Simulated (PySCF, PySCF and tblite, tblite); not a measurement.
# C₅H₉NSe: a path driven as rotation about a bond, and NMR exchange, part 2 of 2

PySCF and tblite. Atoms count from 0. The steps go on from the part before.

## 7. Shieldings, start: CAM-B3LYP/pcSseg-1

Job settings and geometry (Å):

```
{"job": {"kind": "nmr", "xc": "CAM-B3LYP", "basis": "pcSseg-1", "pop": false}, "charge": 0, "multiplicity": 1}
C      2.568745    -1.146875     0.212938
C      1.453087    -0.674919    -0.329892
C      0.645280     0.382493     0.265345
Se     1.442596     1.654402     1.281600
N     -0.664105     0.400570     0.001637
C     -1.509852     1.501579     0.389615
C     -1.348210    -0.716697    -0.610501
H      3.160661    -1.903242    -0.272206
H      2.919916    -0.783445     1.164452
H      1.114527    -1.051724    -1.287166
H     -0.919804     2.414825     0.449115
H     -1.961848     1.321294     1.368460
H     -2.296954     1.630126    -0.352599
H     -2.369300    -0.753946    -0.231928
H     -0.856760    -1.655716    -0.360967
H     -1.385578    -0.609783    -1.699312
```

The log of the run:

```text
coarse grid: 60600 points
cycle   1  E = -2651.8409540555  dE =  1.129e-01  |g| = 7.502e-01  |ddm| = 3.664e+00
cycle   2  E = -2651.7943671088  dE =  4.659e-02  |g| = 7.059e-01  |ddm| = 1.434e+00
cycle   3  E = -2651.9003609044  dE = -1.060e-01  |g| = 3.039e-01  |ddm| = 1.007e+00
cycle   4  E = -2651.9203940752  dE = -2.003e-02  |g| = 4.033e-02  |ddm| = 2.826e-01
cycle   5  E = -2651.9206015486  dE = -2.075e-04  |g| = 1.135e-02  |ddm| = 3.799e-02
cycle   6  E = -2651.9206325906  dE = -3.104e-05  |g| = 4.587e-03  |ddm| = 1.397e-02
cycle   7  E = -2651.9206382333  dE = -5.643e-06  |g| = 1.173e-03  |ddm| = 6.222e-03
final grid: 128456 points
cycle   8  E = -2651.9206545376  dE = -2.263e-07  |g| = 1.323e-03  |ddm| = 3.743e-03
cycle   9  E = -2651.9206543143  dE =  2.233e-07  |g| = 1.791e-03  |ddm| = 2.992e-03
cycle  10  E = -2651.9206549066  dE = -5.922e-07  |g| = 1.804e-04  |ddm| = 1.747e-03
cycle  11  E = -2651.9206549166  dE = -9.982e-09  |g| = 7.299e-05  |ddm| = 2.313e-04
cycle  12  E = -2651.9206549206  dE = -3.999e-09  |g| = 2.664e-05  |ddm| = 2.600e-04
cycle  13  E = -2651.9206549211  dE = -5.421e-10  |g| = 9.524e-06  |ddm| = 7.818e-05
converged SCF energy = -2651.9206549211

GIAO shielding tensors (ppm)
atom      isotropic    diamagn.    paramagn.     s11        s22        s33       span
  0 C       41.583     251.995    -210.413    -70.866     32.637    162.977    233.843
  1 C       42.083     256.060    -213.978    -75.266     51.910    149.605    224.870
  2 C      -50.400     253.386    -303.787   -229.346    -29.325    107.470    336.817
  3 Se     796.393    3000.362   -2203.969    -85.045    710.331   1763.893   1848.938
  4 N      108.836     331.097    -222.260    -30.216    175.537    181.189    211.406
  5 C      137.529     243.474    -105.944    112.519    126.870    173.198     60.680
  6 C      143.513     246.510    -102.997    122.768    128.215    179.558     56.789
  7 H       25.883      28.439      -2.556     23.549     25.664     28.436      4.887
  8 H       24.643      31.367      -6.724     20.096     23.769     30.064      9.967
  9 H       25.166      32.990      -7.824     21.682     24.051     29.765      8.084
 10 H       26.763      29.384      -2.621     20.313     29.724     30.252      9.939
 11 H       28.499      29.081      -0.582     25.043     25.818     34.635      9.593
 12 H       28.976      29.429      -0.453     24.184     28.074     34.670     10.487
 13 H       28.776      30.326      -1.550     23.961     28.026     34.339     10.378
 14 H       28.444      31.283      -2.839     23.836     28.567     32.928      9.092
 15 H       28.445      30.398      -1.953     24.775     25.754     34.806     10.031
```

It took 32 s on 1 thread of INTEL XEON PLATINUM 8581C at 2.10GHz, shared host; peak memory 1.1 GiB.

This run: HOMO -6.56 eV, LUMO -0.51 eV; dipole 4.93 D.

## 8. Shieldings, saddle of leg 1: CAM-B3LYP/pcSseg-1

Job settings and geometry (Å):

```
{"job": {"kind": "nmr", "xc": "CAM-B3LYP", "basis": "pcSseg-1", "pop": false}, "charge": 0, "multiplicity": 1}
C      2.818966    -0.742767     0.155711
C      1.627637    -0.424777    -0.357388
C      0.447030    -0.121272     0.405901
Se     0.403602    -0.126265     2.201870
N     -0.684074     0.183428    -0.385951
C     -1.140439     1.546103    -0.184879
C     -1.752616    -0.781701    -0.206154
H      3.666135    -0.959834    -0.470733
H      2.971383    -0.792593     1.221765
H      1.484960    -0.377458    -1.429419
H     -0.310365     2.226919    -0.371251
H     -1.517585     1.716351     0.833931
H     -1.936633     1.753682    -0.897844
H     -2.169298    -0.761795     0.811284
H     -1.363986    -1.779471    -0.407868
H     -2.544716    -0.558551    -0.918974
```

The log of the run:

```text
coarse grid: 60600 points
cycle   1  E = -2651.8231697325  dE =  1.673e-02  |g| = 7.471e-01  |ddm| = 3.713e+00
cycle   2  E = -2651.7871831047  dE =  3.599e-02  |g| = 6.614e-01  |ddm| = 1.107e+00
cycle   3  E = -2651.8685283739  dE = -8.135e-02  |g| = 3.064e-01  |ddm| = 9.011e-01
cycle   4  E = -2651.8905214170  dE = -2.199e-02  |g| = 5.929e-02  |ddm| = 3.155e-01
cycle   5  E = -2651.8910830867  dE = -5.617e-04  |g| = 1.570e-02  |ddm| = 6.621e-02
cycle   6  E = -2651.8911391953  dE = -5.611e-05  |g| = 5.197e-03  |ddm| = 1.995e-02
cycle   7  E = -2651.8911472559  dE = -8.061e-06  |g| = 1.891e-03  |ddm| = 9.357e-03
final grid: 128456 points
cycle   8  E = -2651.8911281486  dE = -2.434e-07  |g| = 2.188e-03  |ddm| = 6.262e-03
cycle   9  E = -2651.8911268302  dE =  1.318e-06  |g| = 3.462e-03  |ddm| = 5.149e-03
cycle  10  E = -2651.8911293222  dE = -2.492e-06  |g| = 3.419e-04  |ddm| = 3.346e-03
cycle  11  E = -2651.8911293493  dE = -2.708e-08  |g| = 1.464e-04  |ddm| = 3.984e-04
cycle  12  E = -2651.8911293611  dE = -1.189e-08  |g| = 4.376e-05  |ddm| = 5.346e-04
cycle  13  E = -2651.8911293618  dE = -6.462e-10  |g| = 1.203e-05  |ddm| = 1.064e-04
converged SCF energy = -2651.8911293618

GIAO shielding tensors (ppm)
atom      isotropic    diamagn.    paramagn.     s11        s22        s33       span
  0 C       34.395     253.705    -219.311    -73.099      9.096    167.187    240.286
  1 C       31.269     249.142    -217.874    -75.350     42.831    126.325    201.676
  2 C     -130.925     257.282    -388.207   -402.887    -78.852     88.964    491.852
  3 Se    -644.376    2999.946   -3644.322  -3316.896   -996.399   2380.168   5697.064
  4 N      167.957     324.794    -156.836     87.058    199.750    217.064    130.006
  5 C      133.340     245.458    -112.118     98.306    122.702    179.014     80.708
  6 C      133.340     245.459    -112.118     98.307    122.702    179.012     80.706
  7 H       25.569      28.010      -2.441     24.828     24.997     26.882      2.055
  8 H       24.107      31.774      -7.667     21.311     21.821     29.189      7.878
  9 H       24.701      32.144      -7.443     21.251     23.281     29.571      8.320
 10 H       29.447      30.452      -1.006     24.916     27.358     36.067     11.151
 11 H       28.857      30.285      -1.428     24.676     29.091     32.805      8.130
 12 H       29.104      30.125      -1.021     25.659     26.790     34.863      9.203
 13 H       28.857      30.285      -1.428     24.675     29.091     32.805      8.130
 14 H       29.447      30.452      -1.006     24.915     27.358     36.067     11.151
 15 H       29.104      30.125      -1.021     25.659     26.790     34.863      9.203
```

Wall time 33 s (1 thread of INTEL XEON PLATINUM 8581C at 2.10GHz, shared host); peak memory 1.1 GiB.

In short: HOMO -7.42 eV, LUMO -1.82 eV; dipole 1.70 D.

## 9. The path in numbers

Job settings and geometry (Å):

```
{"job": {"smiles": "C=CC(=[Se])N(C)C", "charge": 0, "mult": 1, "motion": "rotation", "what": "amide", "atoms": [2, 4], "drives": [{"terms": [["t", [1, 2, 4, 5], 0.25], ["t", [1, 2, 4, 6], 0.25], ["t", [3, 2, 4, 5], 0.25], ["t", [3, 2, 4, 6], 0.25]], "by": 180, "n": 12}], "flip": [2, 4], "study": "path", "level": {"kind": "nmr", "xc": "CAM-B3LYP", "basis": "pcSseg-1"}, "fields": [100, 500, 800], "first": 1, "seed": 87, "kind": "path"}, "charge": 0, "multiplicity": 1}
C      2.568745    -1.146875     0.212938
C      1.453087    -0.674919    -0.329892
C      0.645280     0.382493     0.265345
Se     1.442596     1.654402     1.281600
N     -0.664105     0.400570     0.001637
C     -1.509852     1.501579     0.389615
C     -1.348210    -0.716697    -0.610501
H      3.160661    -1.903242    -0.272206
H      2.919916    -0.783445     1.164452
H      1.114527    -1.051724    -1.287166
H     -0.919804     2.414825     0.449115
H     -1.961848     1.321294     1.368460
H     -2.296954     1.630126    -0.352599
H     -2.369300    -0.753946    -0.231928
H     -0.856760    -1.655716    -0.360967
H     -1.385578    -0.609783    -1.699312
```

The log of the run:

```text
stationary points (kcal/mol above the start)
  n  kind          group   xTB      DFT    lowest mode
  0  minimum      C1       0.00     0.00      45.0
  1  saddle       Cs      15.71    18.38    -122.0
  2  minimum      C1       0.00     0.00      45.1

GFN2-xTB energies: T/K, barrier G, reaction G (kcal/mol), k forward, k back (1/s)
 150.00    15.46    -0.01   9.45e-11    9.2e-11
 200.00    15.60    -0.01    3.7e-05   3.62e-05
 250.00    15.76    -0.01     0.0871     0.0854
 298.15    15.91    -0.01       13.4       13.2
 350.00    16.08    -0.01        661        652
 400.00    16.25    -0.01   1.11e+04   1.09e+04
 500.00    16.58    -0.01   5.88e+05   5.83e+05

CAM-B3LYP/pcSseg-1 + D3(BJ) energies: T/K, barrier G, reaction G (kcal/mol), k forward, k back (1/s)
 150.00    18.12    -0.01   1.23e-14   1.19e-14
 200.00    18.27    -0.01   4.51e-08    4.4e-08
 250.00    18.43    -0.01   0.000406   0.000397
 298.15    18.58    -0.01      0.149      0.146
 350.00    18.75    -0.01       14.3       14.1
 400.00    18.92    -0.01        386        380
 500.00    19.25    -0.01   4.02e+04   3.98e+04
```

Barriers by level (kcal/mol; entropies in cal/(mol K)). Zero-point and thermal terms come from xTB in every row. ΔG‡ leaves symmetry out; the rate counts one path; effective ΔG‡, where given, is the barrier that would give that rate by Eyring's equation alone:

| level | ΔE‡ | with zero-point | ΔH‡ | ΔS‡ | ΔG‡ (298 K) | ΔE of reaction | k at 298 K (1/s) | effective ΔG‡ |
| --- | --- | --- | --- | --- | --- | --- | --- | --- |
| GFN2-xTB | 15.71 | 15.13 | 14.50 | -4.8 | 15.91 | 0.00 | 13 | 15.91 |
| CAM-B3LYP/pcSseg-1 + D3(BJ) | 18.38 | 17.79 | 17.16 | -4.8 | 18.58 | 0.00 | 0.15 | 18.58 |

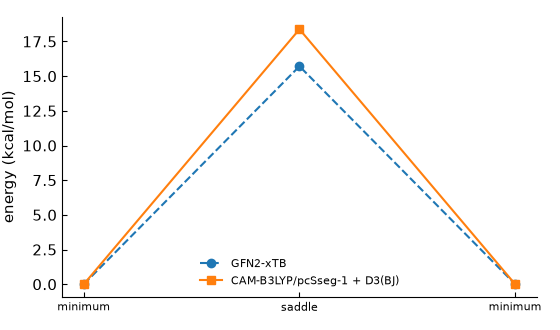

The xTB stationary points, at both levels.

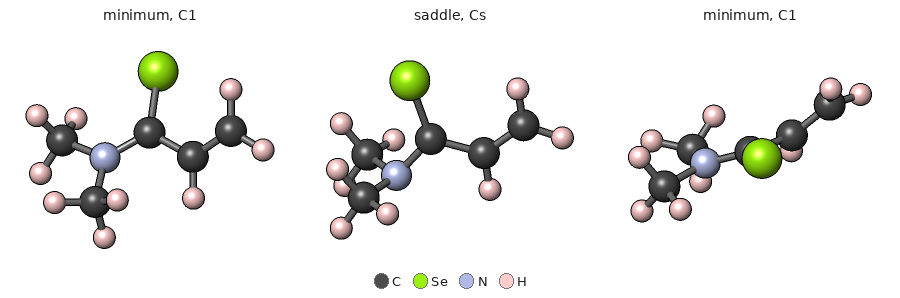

The stationary points in order.

Sites that the driver pairs across this motion, and where their lines would merge (no couplings; faster rotations or exchange between molecules can average them sooner):

| nucleus | sites: shielding (ppm) | proton frequency (MHz) | spread (Hz) | coalescence (K) | lines at 298 K |
| --- | --- | --- | --- | --- | --- |
| ¹³C | C5: 137.5; C6: 143.5 | 100 | 150 | 398 | 2 |
| ¹³C | C5: 137.5; C6: 143.5 | 500 | 752 | 427 | 2 |
| ¹³C | C5: 137.5; C6: 143.5 | 800 | 1204 | 436 | 2 |
| ¹H | H10, H11, H12: 28.08; H13, H14, H15: 28.55 | 100 | 48 | 379 | 2 |
| ¹H | H10, H11, H12: 28.08; H13, H14, H15: 28.55 | 500 | 238 | 406 | 2 |
| ¹H | H10, H11, H12: 28.08; H13, H14, H15: 28.55 | 800 | 381 | 414 | 2 |

## 10. Outcome

The summary covers parts 1 to 2.

| quantity | value |
| --- | --- |
| barrier (CAM-B3LYP/pcSseg-1 + D3(BJ)) | ΔE‡ 18.4, ΔG‡(298 K) 18.6 kcal/mol |
| barrier (GFN2-xTB) | ΔE‡ 15.7 kcal/mol |
| rate at 298 K | 0.15 s⁻¹ |
| end of the path | the start, renumbered or mirrored |
| coalescence of ¹³C C5 | 436 K at 800 MHz |

**Reading.** DFT puts the top 18.4 kcal/mol above the start (xTB: 15.7); the rate from the DFT barrier is 0.15 s⁻¹ at 298 K. An error of 1.4 kcal/mol changes that rate tenfold. The ¹³C lines of C5 and its partners, 1204 Hz apart at 800 MHz, merge at 436 K, so by this path alone the exchange at 298 K is slow for them; other paths were not followed.

Hardware used for the timed runs behind this: one thread of Intel Xeon Platinum 8581C. The machines were shared with other jobs.
